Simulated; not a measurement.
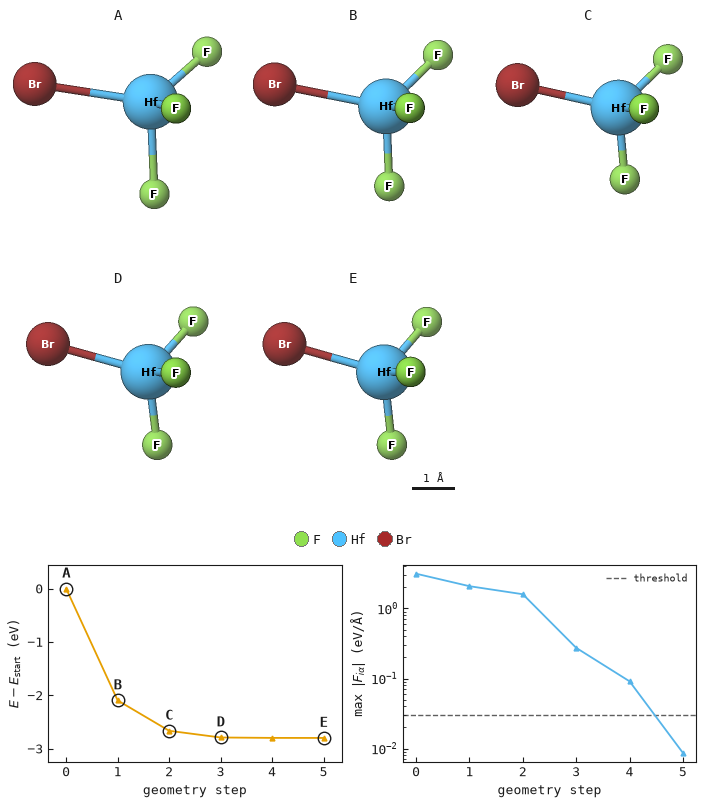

Frames of a relaxation of HfBrF3 (coarse preliminary run), marked on the history of the run. The picture is a ball-and-stick view, seen face on.

The start comes from a force field.

Method: RKS PBE-D4/def2-SVP. Settings: force threshold 0.03 eV/Å; at most 200 steps.

What happens along the run?

After 5 geometry steps the energy has fallen by 2.799 eV. The largest force component goes from 3.1 to 0.0087 eV/Å. The largest move after the best rigid fit is that of an F atom, 0.41 Å. Largest moves by element: F 0.41 Å, Br 0.38 Å, Hf 0.22 Å. Among the contacts that change: F–Hf 2.322 → 1.909 Å, Br–Hf 2.847 → 2.506 Å, F–Hf 2.081 → 1.909 Å. Bond angles that change, for instance: F–Hf–Br 126.4° → 109.9°, F–Hf–F 99.7° → 109.0°, F–Hf–Br 101.7° → 109.9°. Cost: 13 s on 4 threads of Arm Neoverse V1, on a shared host. From step 0 to 1: an F atom moves most (0.19 Å), energy −2.095 eV. From step 1 to 2: the Br atom moves most (0.19 Å), energy −0.569 eV. From step 2 to 3: F and Br atoms move most (0.12 Å), energy −0.125 eV. From step 3 to 5: F and Br atoms move most (0.04 Å), energy −0.009 eV.

| step | E − E(0), eV | largest force component, eV/Å |
| --- | --- | --- |
| 0 | 0.0000 | 3.1406 |
| 1 | -2.0955 | 2.0825 |
| 2 | -2.6647 | 1.5983 |
| 3 | -2.7902 | 0.2742 |
| 4 | -2.7978 | 0.0911 |
| 5 | -2.7987 | 0.0087 |
